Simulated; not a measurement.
Geometry relaxation of BNH₃BrF₂

System: BNH₃BrF₂.
Method: RKS PBE0/def2-SVP.

The input holds or restrains some coordinates. It belongs to a series of runs on one base structure; here: pulled along the bonds that form and break, towards end B. Figures and captions count atoms from 1; the log counts them from 0 in places.

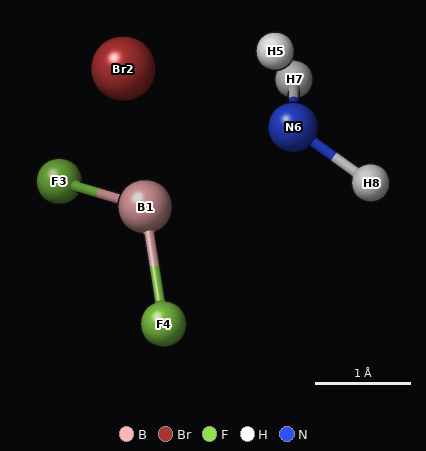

The input geometry (ball-and-stick view, seen at a tilt; atoms are numbered from 1 in the order of the input). Bond lengths as drawn: B–F 1.31 Å and H–N 1.01 Å.

### Input
```yaml
crystal:
  periodic: [false, false, false]
  atoms:
    - { symbol: B, position_ang: [-0.5147, 0.3051, -0.7178] }
    - { symbol: Br, position_ang: [1.6344, -0.3179, -1.5329] }
    - { symbol: F, position_ang: [-1.4385, -0.514, -1.1611] }
    - { symbol: F, position_ang: [-0.6814, 1.6026, -0.8084] }
    - { symbol: H, position_ang: [1.2365, -0.5312, 0.4088] }
    - { symbol: "N", position_ang: [0.0582, -0.1769, 0.9221] }
    - { symbol: H, position_ang: [-0.4403, -0.9603, 1.3194] }
    - { symbol: H, position_ang: [0.1458, 0.5927, 1.5699] }
basis:
  gaussian: { orbitals: def2-SVP }
hamiltonian:
  xc: pbe0
relax:
  f_tol: 0.15
  max_steps: 25
  restrain:
    - { distance: [0, 5], at: 1.55, k: 30.0 }
    - { distance: [4, 1], at: 1.51, k: 30.0 }
    - { distance: [0, 1], at: 3.34, k: 30.0 }
    - { distance: [4, 5], at: 2.32, k: 30.0 }
```

Run as:
```bash
dft run input.yaml --threads 2 --pin off --max-ram 3072MiB --backend cpu --events-out ev --progress --plain --runs-dir out
```

### What the program printed
```
The last accepted step is kept in [file] (removed where the run ends without a failure and the disk answers)
Engine: dft, x86_64-unknown-linux-gnu
Functional definition: PBE0
  parameter a = 0.25
  parameter kappa = 0.804
  parameter beta = 0.06672455060314922
  exchange = (1 - a)*pbe_x(kappa = kappa, mu = beta*pi^2/3) + a*exact_x
  correlation = pbe_c(beta = beta)
1100 factors; integrals over basis functions are off by at most 4.1e-4 eV
mean field evaluation 1: about -77664.6115 eV, gradient 4.9e1 eV
mean field evaluation 2: about -77660.7157 eV, gradient 6.5e1 eV
mean field evaluation 4: about -77668.7592 eV, gradient 2.6e0 eV
mean field evaluation 8: about -77668.8251 eV, gradient 2.2e-1 eV
mean field evaluation 16: about -77668.8252 eV, gradient 6.4e-5 eV
mean field -77668.82520272 eV, -2854.2766803795 hartree, gradient 6.4e-5 eV, S^2 0.000000; 0 other end points of the search recorded, 0 dependent functions left out
the calculation of the forces begins
reference -77668.82522520 eV, -2854.2766812055 hartree; 34, 34 occupied and 69, 69 virtual orbitals, 1100 factors
relax step   1: F+E_penalty+E_count = -77668.82520272 eV  Δ(F+E_penalty+E_count) = +0.000e0 eV  max|allowed force component| = 3.810e0 eV/Å  E_restraint = 32.85465472 eV  max|allowed force component, restraints' pulls added| = 2.606e1 eV/Å  Δτ_max = 0.0000 Å  (26 SCF iters, accepted)
  distance B 0 - N 5 = 1.8027 Å
  distance H 4 - Br 1 = 1.9935 Å
  distance B 0 - Br 1 = 2.3814 Å
  distance H 4 - N 5 = 1.3332 Å
these checks for a lower state are left out or cut short: starts, cluster_reference, orbital_swaps, neighbouring_geometries, increment
1100 factors; integrals over basis functions are off by at most 4.0e-4 eV
mean field -77668.34950141 eV, -2854.2591986786 hartree, gradient 1.5e-5 eV, S^2 0.000000; 0 other end points of the search recorded, 0 dependent functions left out
the calculation of the forces begins
reference -77668.34952401 eV, -2854.2591995091 hartree; 34, 34 occupied and 69, 69 virtual orbitals, 1100 factors
relax step   2: F+E_penalty+E_count = -77668.34950141 eV  Δ(F+E_penalty+E_count) = +4.757e-1 eV  max|allowed force component| = 3.780e0 eV/Å  E_restraint = 15.73317137 eV  max|allowed force component, restraints' pulls added| = 1.928e1 eV/Å  Δτ_max = 0.1949 Å  (34 SCF iters, accepted)
  distance B 0 - N 5 = 1.6897 Å
  distance H 4 - Br 1 = 1.8235 Å
  distance B 0 - Br 1 = 2.6790 Å
  distance H 4 - N 5 = 1.6170 Å
these checks for a lower state are left out or cut short: starts, cluster_reference, orbital_swaps, neighbouring_geometries, increment
1100 factors; integrals over basis functions are off by at most 5.9e-4 eV
mean field evaluation 32: about -77668.8380 eV, gradient 1.3e-5 eV
mean field -77668.83804394 eV, -2854.2771522856 hartree, gradient 1.3e-5 eV, S^2 0.000000; 0 other end points of the search recorded, 0 dependent functions left out
the calculation of the forces begins
reference -77668.83806697 eV, -2854.2771531317 hartree; 34, 34 occupied and 69, 69 virtual orbitals, 1100 factors
relax step   3: F+E_penalty+E_count = -77668.83804394 eV  Δ(F+E_penalty+E_count) = -4.885e-1 eV  max|allowed force component| = 3.921e0 eV/Å  E_restraint = 5.21296316 eV  max|allowed force component, restraints' pulls added| = 1.166e1 eV/Å  Δτ_max = 0.1950 Å  (35 SCF iters, accepted)
  distance B 0 - N 5 = 1.5898 Å
  distance H 4 - Br 1 = 1.6548 Å
  distance B 0 - Br 1 = 2.9310 Å
  distance H 4 - N 5 = 1.9229 Å
these checks for a lower state are left out or cut short: starts, cluster_reference, orbital_swaps, neighbouring_geometries, increment
1100 factors; integrals over basis functions are off by at most 1.1e-3 eV
mean field -77669.50433692 eV, -2854.3016381007 hartree, gradient 1.2e-5 eV, S^2 0.000000; 0 other end points of the search recorded, 0 dependent functions left out
the calculation of the forces begins
reference -77669.50436047 eV, -2854.3016389662 hartree; 34, 34 occupied and 69, 69 virtual orbitals, 1100 factors
relax step   4: F+E_penalty+E_count = -77669.50433692 eV  Δ(F+E_penalty+E_count) = -6.663e-1 eV  max|allowed force component| = 1.702e0 eV/Å  E_restraint = 0.38108440 eV  max|allowed force component, restraints' pulls added| = 3.428e0 eV/Å  Δτ_max = 0.1971 Å  (34 SCF iters, accepted)
  distance B 0 - N 5 = 1.4845 Å
  distance H 4 - Br 1 = 1.4867 Å
  distance B 0 - Br 1 = 3.2210 Å
  distance H 4 - N 5 = 2.2400 Å
these checks for a lower state are left out or cut short: starts, cluster_reference, orbital_swaps, neighbouring_geometries, increment
1100 factors; integrals over basis functions are off by at most 1.1e-3 eV
mean field -77669.54725688 eV, -2854.3032153804 hartree, gradient 1.7e-5 eV, S^2 0.000000; 0 other end points of the search recorded, 0 dependent functions left out
the calculation of the forces begins
reference -77669.54728030 eV, -2854.3032162410 hartree; 34, 34 occupied and 69, 69 virtual orbitals, 1100 factors
relax step   5: F+E_penalty+E_count = -77669.54725688 eV  Δ(F+E_penalty+E_count) = -4.292e-2 eV  max|allowed force component| = 3.102e0 eV/Å  E_restraint = 0.10329133 eV  max|allowed force component, restraints' pulls added| = 1.429e0 eV/Å  Δτ_max = 0.1947 Å  (28 SCF iters, accepted)
  distance B 0 - N 5 = 1.4730 Å
  distance H 4 - Br 1 = 1.4834 Å
  distance B 0 - Br 1 = 3.3309 Å
  distance H 4 - N 5 = 2.3328 Å
these checks for a lower state are left out or cut short: starts, cluster_reference, orbital_swaps, neighbouring_geometries, increment
1100 factors; integrals over basis functions are off by at most 1.1e-3 eV
mean field -77669.63732948 eV, -2854.3065254872 hartree, gradient 2.0e-5 eV, S^2 0.000000; 0 other end points of the search recorded, 0 dependent functions left out
the calculation of the forces begins
reference -77669.63735316 eV, -2854.3065263575 hartree; 34, 34 occupied and 69, 69 virtual orbitals, 1100 factors
relax step   6: F+E_penalty+E_count = -77669.63732948 eV  Δ(F+E_penalty+E_count) = -9.007e-2 eV  max|allowed force component| = 2.386e0 eV/Å  E_restraint = 0.10238095 eV  max|allowed force component, restraints' pulls added| = 6.211e-1 eV/Å  Δτ_max = 0.1034 Å  (27 SCF iters, accepted)
  distance B 0 - N 5 = 1.4730 Å
  distance H 4 - Br 1 = 1.4810 Å
  distance B 0 - Br 1 = 3.3402 Å
  distance H 4 - N 5 = 2.3275 Å
these checks for a lower state are left out or cut short: starts, cluster_reference, orbital_swaps, neighbouring_geometries, increment
1100 factors; integrals over basis functions are off by at most 1.1e-3 eV
mean field -77669.65171266 eV, -2854.3070540596 hartree, gradient 1.2e-5 eV, S^2 0.000000; 0 other end points of the search recorded, 0 dependent functions left out
the calculation of the forces begins
reference -77669.65173640 eV, -2854.3070549317 hartree; 34, 34 occupied and 69, 69 virtual orbitals, 1100 factors
relax step   7: F+E_penalty+E_count = -77669.65171266 eV  Δ(F+E_penalty+E_count) = -1.438e-2 eV  max|allowed force component| = 1.891e0 eV/Å  E_restraint = 0.10271329 eV  max|allowed force component, restraints' pulls added| = 3.348e-1 eV/Å  Δτ_max = 0.0332 Å  (29 SCF iters, accepted)
  distance B 0 - N 5 = 1.4743 Å
  distance H 4 - Br 1 = 1.4773 Å
  distance B 0 - Br 1 = 3.3450 Å
  distance H 4 - N 5 = 2.3158 Å
these checks for a lower state are left out or cut short: starts, cluster_reference, orbital_swaps, neighbouring_geometries, increment
1100 factors; integrals over basis functions are off by at most 1.2e-3 eV
mean field evaluation 64: about -77669.6527 eV, gradient 2.9e-1 eV
mean field -77669.65291673 eV, -2854.3070983084 hartree, gradient 1.2e-5 eV, S^2 0.000000; 0 other end points of the search recorded, 0 dependent functions left out
the calculation of the forces begins
reference -77669.65294043 eV, -2854.3070991791 hartree; 34, 34 occupied and 69, 69 virtual orbitals, 1100 factors
relax step   8: F+E_penalty+E_count = -77669.65291673 eV  Δ(F+E_penalty+E_count) = -1.204e-3 eV  max|allowed force component| = 2.174e0 eV/Å  E_restraint = 0.09966254 eV  max|allowed force component, restraints' pulls added| = 1.201e-1 eV/Å  Δτ_max = 0.0199 Å  (30 SCF iters, accepted)
```

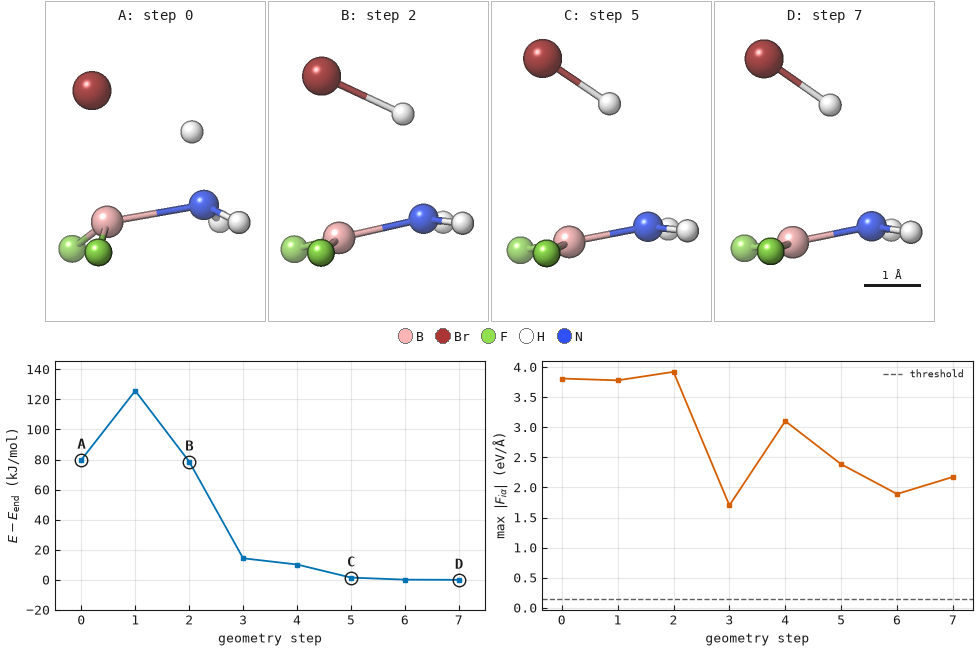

Frames of the restrained relaxation (ball-and-stick view, seen at a tilt) above the curves, on which the letters mark them (the first geometry is step 0 here and step 1 in the log).

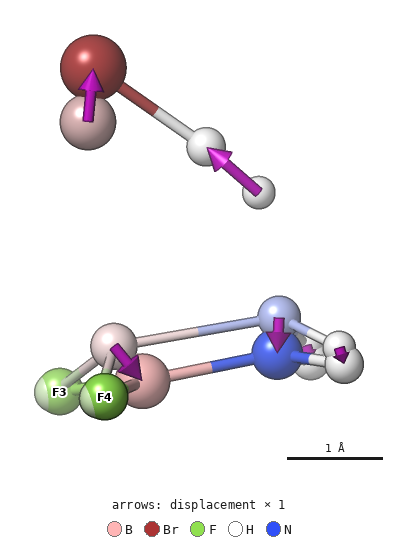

Start (faint) and end (solid) with the displacements as pink arrows, at true length (ball-and-stick view, seen at a tilt). The two geometries are laid on each other by the best rigid fit. Over 7 geometry steps the energy falls by 79.9 kJ/mol. The largest force component goes from 3.8 to 2.2 eV/Å. The largest move after the best rigid fit is that of H5, 0.75 Å. By element the largest moves are H 0.75 Å, Br 0.57 Å, B 0.48 Å, N 0.38 Å, F 0.06 Å. Among the contacts that change: Br2–H5 1.993 → 1.476 Å, B1–N6 1.803 → 1.476 Å, B1–F3 1.312 → 1.318 Å. New bonds form: Br2–H5 (1.99 → 1.48 Å). Among the angles that change: F3–B1–N6 111.4° → 120.1°, F4–B1–N6 111.6° → 120.1°, B1–N6–H8 114.0° → 120.5°. (Atoms are counted from 1 in the order of the input.)

```
  distance B 0 - N 5 = 1.4762 Å
  distance H 4 - Br 1 = 1.4760 Å
  distance B 0 - Br 1 = 3.3447 Å
  distance H 4 - N 5 = 2.3150 Å
1100 factors; integrals over basis functions are off by at most 1.2e-3 eV
mean field -77669.65291673 eV, -2854.3070983084 hartree, gradient 1.2e-5 eV, S^2 0.000000; 1 other end points of the search recorded, 0 dependent functions left out
the calculation of the forces begins
reference -77669.65294043 eV, -2854.3070991791 hartree; 34, 34 occupied and 69, 69 virtual orbitals, 1100 factors
Total energy: -77669.65294043 eV, -2854.3070991791 hartree
Atom 0 at    -0.798915     0.345717    -0.349220 Å, force     0.605205    -0.581116     2.174426 eV/Å
Atom 1 at     2.188189    -0.522748    -1.577988 Å, force    -0.266035    -0.055634     0.878030 eV/Å
Atom 2 at    -1.407147    -0.533756    -1.120226 Å, force    -0.013804    -0.020798    -0.036065 eV/Å
Atom 3 at    -0.639109     1.584629    -0.770204 Å, force     0.006293     0.035154    -0.026756 eV/Å
Atom 4 at     1.597047    -0.541459    -0.225693 Å, force     0.263967     0.050981    -0.843512 eV/Å
Atom 5 at    -0.313040    -0.051414     0.987012 Å, force    -0.604944     0.564898    -2.070599 eV/Å
Atom 6 at    -0.600580    -0.930301     1.397921 Å, force     0.003841    -0.000111    -0.038046 eV/Å
Atom 7 at    -0.026446     0.649431     1.658398 Å, force     0.005476     0.006626    -0.037479 eV/Å
Dipole moment:    -0.121694    -0.076600     0.722073 e Å
```

### Trajectory as extended XYZ (Å, eV, eV/Å), 8 frames, from step=1 to step=8
```
8
Properties=species:S:1:pos:R:3:forces:R:3 step=1 energy=-77668.82520
B    -0.5147    0.3051   -0.7178    1.9940  -1.0370   1.9361
Br    1.6344   -0.3179   -1.5329   -0.9783   0.2563   0.4171
F    -1.4385   -0.5140   -1.1611   -0.1834  -0.3814  -0.1573
F    -0.6814    1.6026   -0.8084    0.0907   0.4600  -0.0147
H     1.2365   -0.5312    0.4088   -3.2081   1.0403   1.0265
N     0.0582   -0.1769    0.9221    2.5181  -0.3366  -3.8095
H    -0.4403   -0.9603    1.3194   -0.2328  -0.3187   0.2484
H     0.1458    0.5927    1.5699   -0.0001   0.3173   0.3534
8
Properties=species:S:1:pos:R:3:forces:R:3 step=2 energy=-77668.34950
B    -0.6393    0.3299   -0.6018    1.2522  -1.0001   3.3997
Br    1.7826   -0.3769   -1.5029   -0.4563  -0.1514   1.6302
F    -1.4548   -0.5196   -1.1677    0.0391  -0.1203  -0.2291
F    -0.6902    1.6185   -0.8113    0.1205   0.1323  -0.1899
H     1.3643   -0.5527    0.2632   -1.3954   0.7871  -1.3212
N    -0.0551   -0.1335    0.9145    0.9967   0.2388  -3.7798
H    -0.4487   -0.9646    1.3269   -0.3813  -0.2219   0.2073
H     0.1413    0.5989    1.5789   -0.1755   0.3355   0.2827
8
Properties=species:S:1:pos:R:3:forces:R:3 step=3 energy=-77668.83804
B    -0.7558    0.3535   -0.4940    1.1110  -1.0284   3.9208
Br    1.8947   -0.4228   -1.4753   -0.1523  -0.3683   2.2327
F    -1.4525   -0.5219   -1.1728    0.0313   0.0253  -0.1826
F    -0.6863    1.6203   -0.8159    0.0308   0.0058  -0.1921
H     1.4984   -0.5771    0.1239   -0.0266   0.4892  -2.5191
N    -0.1816   -0.0880    0.9212   -0.5846   0.8296  -3.4789
H    -0.4547   -0.9670    1.3301   -0.2684  -0.1759   0.1005
H     0.1378    0.6032    1.5828   -0.1413   0.2228   0.1188
8
Properties=species:S:1:pos:R:3:forces:R:3 step=4 energy=-77669.50434
B    -0.8843    0.3802   -0.3749    1.6198  -0.8481   1.7021
Br    2.0280   -0.4764   -1.4515    0.0100  -0.1994   1.0375
F    -1.4452   -0.5209   -1.1711   -0.1514   0.3597   0.3626
F    -0.6809    1.6147   -0.8161   -0.3656  -0.2701   0.2396
H     1.6259   -0.5962   -0.0252    0.1503   0.1823  -1.2689
N    -0.3203   -0.0380    0.9330   -0.7855   0.4274  -1.4300
H    -0.4589   -0.9714    1.3269   -0.1205   0.4653  -0.2927
H     0.1357    0.6080    1.5790   -0.3571  -0.1171  -0.3502
8
Properties=species:S:1:pos:R:3:forces:R:3 step=5 energy=-77669.54726
B    -0.8074    0.3550   -0.3910   -0.4587  -0.2549   2.5668
Br    2.2099   -0.5379   -1.4838   -0.3034  -0.0842   1.0386
F    -1.5232   -0.4847   -1.1163    0.3484  -0.2387  -0.1460
F    -0.7659    1.6195   -0.7685    0.4421   0.0015  -0.1162
H     1.6542   -0.5905   -0.1093    0.2917   0.0988  -1.0912
N    -0.3465   -0.0332    0.9531   -0.3923   0.8275  -3.1023
H    -0.4968   -0.9327    1.3322   -0.2843  -1.1117   0.3277
H     0.0757    0.6046    1.5837    0.3564   0.7617   0.5225
8
Properties=species:S:1:pos:R:3:forces:R:3 step=6 energy=-77669.63733
B    -0.7970    0.3460   -0.3588    0.1213  -0.3698   1.9949
Br    2.1972   -0.5217   -1.5582   -0.2997  -0.0753   0.9848
F    -1.4442   -0.5154   -1.1269    0.2117  -0.0380   0.1112
F    -0.6812    1.5954   -0.7786    0.1802  -0.1374   0.0921
H     1.6228   -0.5646   -0.1938    0.2897   0.0790  -0.9728
N    -0.3203   -0.0473    0.9784   -0.4576   0.6444  -2.3856
H    -0.5754   -0.9243    1.3916   -0.1527  -0.4249   0.0548
H    -0.0019    0.6321    1.6462    0.1070   0.3220   0.1206
8
Properties=species:S:1:pos:R:3:forces:R:3 step=7 energy=-77669.65171
B    -0.7995    0.3448   -0.3467    0.4764  -0.4590   1.7701
Br    2.1889   -0.5157   -1.5789   -0.2680  -0.0717   0.9108
F    -1.4166   -0.5280   -1.1281    0.1164   0.0683   0.1892
F    -0.6491    1.5870   -0.7798    0.0293  -0.1829   0.1503
H     1.6110   -0.5543   -0.2198    0.2670   0.0692  -0.8837
N    -0.3037   -0.0545    0.9830   -0.6227   0.5755  -1.8910
H    -0.6037   -0.9235    1.4073   -0.0068  -0.0283  -0.1165
H    -0.0272    0.6443    1.6629    0.0083   0.0289  -0.1291
8
Properties=species:S:1:pos:R:3:forces:R:3 step=8 energy=-77669.65292
B    -0.7989    0.3457   -0.3492    0.6052  -0.5811   2.1744
Br    2.1882   -0.5227   -1.5780   -0.2660  -0.0556   0.8780
F    -1.4071   -0.5338   -1.1202   -0.0138  -0.0208  -0.0361
F    -0.6391    1.5846   -0.7702    0.0063   0.0352  -0.0268
H     1.5970   -0.5415   -0.2257    0.2640   0.0510  -0.8435
N    -0.3130   -0.0514    0.9870   -0.6049   0.5649  -2.0706
H    -0.6006   -0.9303    1.3979    0.0038  -0.0001  -0.0380
H    -0.0264    0.6494    1.6584    0.0055   0.0066  -0.0375
```

### Summary

| quantity | value |
| --- | --- |
| outcome | converged under the restraints of the input |
| total energy | −77669.6529 eV |
| mean-field energy | −77669.6529 eV |
| largest force (length of the vector) at the end, held atoms and coordinates included | 2.331 eV/Å |
| hardware | 2 threads of AMD EPYC (Zen 5), 16 GiB of memory available, shared host |
| wall time | 9.3 s (CPU time 18 s) |
| peak memory | 0.26 GiB |
